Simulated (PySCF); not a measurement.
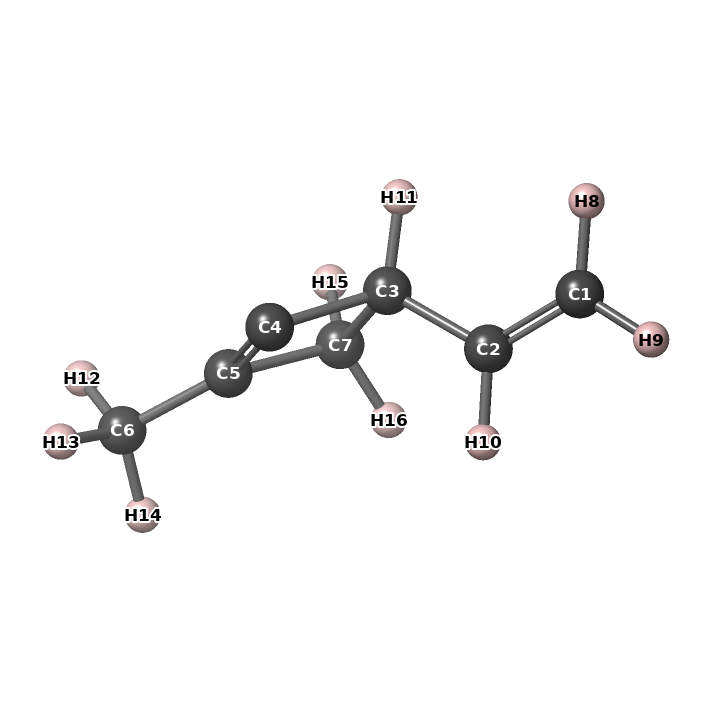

Charge 0, doublet. The geometry was computed by an optimisation with GFN2-xTB. No frequency run is at hand to confirm it as a minimum. Method: UKS B3LYP, pcH-1 on C H, non-relativistic (PySCF 2.14.0). Fermi-contact and spin-dipolar terms alone, no spin-orbit part.

Which nucleus has the largest dipolar (anisotropic) hyperfine coupling?

Answer. 13C at C4: principal values −72.6, −54.8, 127.4 MHz.

List the isotropic and dipolar parts for the nuclei with the largest dipolar parts, one of each equivalent set.

```json
{"atom": "C4", "isotope": "13C", "a_iso (MHz)": "349.0", "dipolar part (MHz)": "−72.6, −54.8, 127.4"}
{"atom": "C5", "isotope": "13C", "a_iso (MHz)": "10.7", "dipolar part (MHz)": "−25.1, −2.4, 27.5"}
{"atom": "C3", "isotope": "13C", "a_iso (MHz)": "29.6", "dipolar part (MHz)": "−14.0, −11.8, 25.8"}
{"atom": "C7", "isotope": "13C", "a_iso (MHz)": "94.7", "dipolar part (MHz)": "−9.0, −7.2, 16.2"}
{"atom": "H11", "isotope": "1H", "a_iso (MHz)": "−2.3", "dipolar part (MHz)": "−8.2, −4.3, 12.6"}
{"atom": "H16", "isotope": "1H", "a_iso (MHz)": "20.5", "dipolar part (MHz)": "−5.3, −1.0, 6.3"}
{"atom": "H15", "isotope": "1H", "a_iso (MHz)": "20.1", "dipolar part (MHz)": "−5.3, −0.9, 6.2"}
{"atom": "H13", "isotope": "1H", "a_iso (MHz)": "3.5", "dipolar part (MHz)": "−3.1, −2.5, 5.6"}
```

Timing: the PySCF run behind this (16 atoms in its input) needed 63 s of wall time on one thread of Arm Neoverse V2, with a peak memory of 1 GiB. The host was shared with other jobs, which can slow a run.
